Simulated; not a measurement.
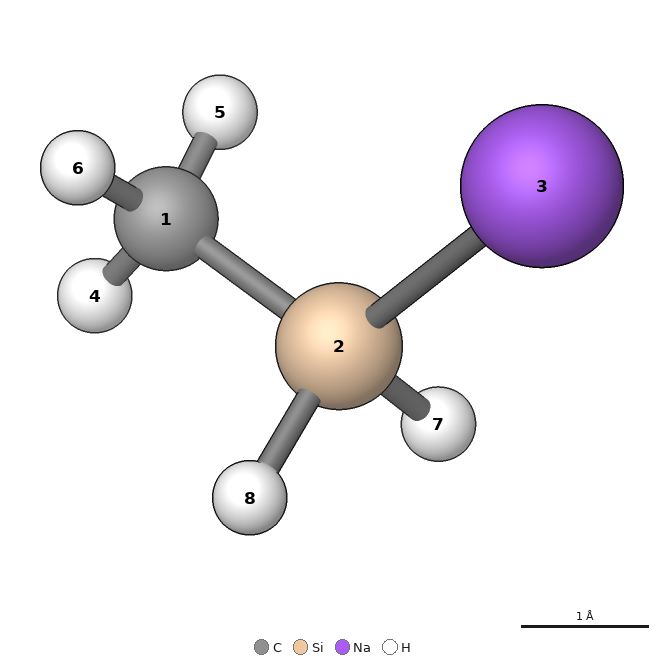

Simulated data, not a measurement (program: the program).

Geometry: moved along internal coordinates away from the minimum.

Give these bond angles: Si2–C1–H4, Si2–C1–H5, H4–C1–H5, H5–C1–H6, C1–Si2–Na3, C1–Si2–H7, Na3–Si2–H7, H7–Si2–H8.

| angle | degrees |
| --- | --- |
| Si2–C1–H4 | 111.6 |
| Si2–C1–H5 | 110.7 |
| H4–C1–H5 | 108.0 |
| H5–C1–H6 | 107.5 |
| C1–Si2–Na3 | 118.5 |
| C1–Si2–H7 | 104.9 |
| Na3–Si2–H7 | 112.6 |
| H7–Si2–H8 | 101.7 |

Run time: the run behind this (8 atoms in its input) needed 2.6 s of wall time on 2 threads (processor not recorded). The program was a development build.
